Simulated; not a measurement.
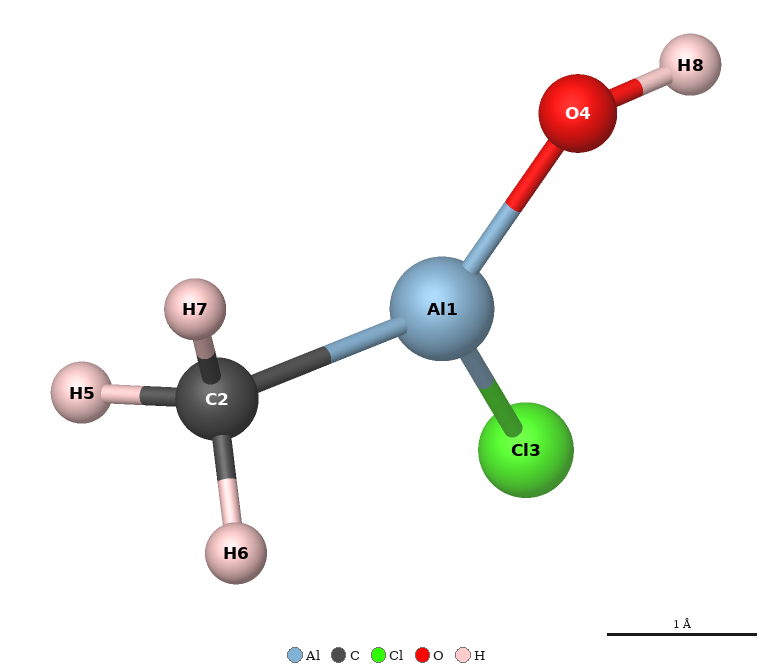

The view is orthographic, and the bar gives the scale. The geometry was computed by an optimisation with PBE0-D4/def2-TZVP.

Reconstruct the coordinates (Å) as seen: x to the right, y up, z towards the viewer, origin at the mean of the atomic positions.

```xyz
8
CH4AlClO
Al   0.48   0.10  -0.43
C   -1.04  -0.51   0.59
Cl   1.05  -0.85  -2.22
O    1.40   1.42   0.09
H   -1.95  -0.46  -0.01
H   -0.91  -1.55   0.89
H   -1.19   0.10   1.48
H    2.16   1.75  -0.39
```

Timing: the PBE0-D4/def2-TZVP relaxation behind this (8 atoms in its input) needed 21 s of wall time on 8 threads of Arm Neoverse V1. The host was shared with other jobs. The program was a development build.
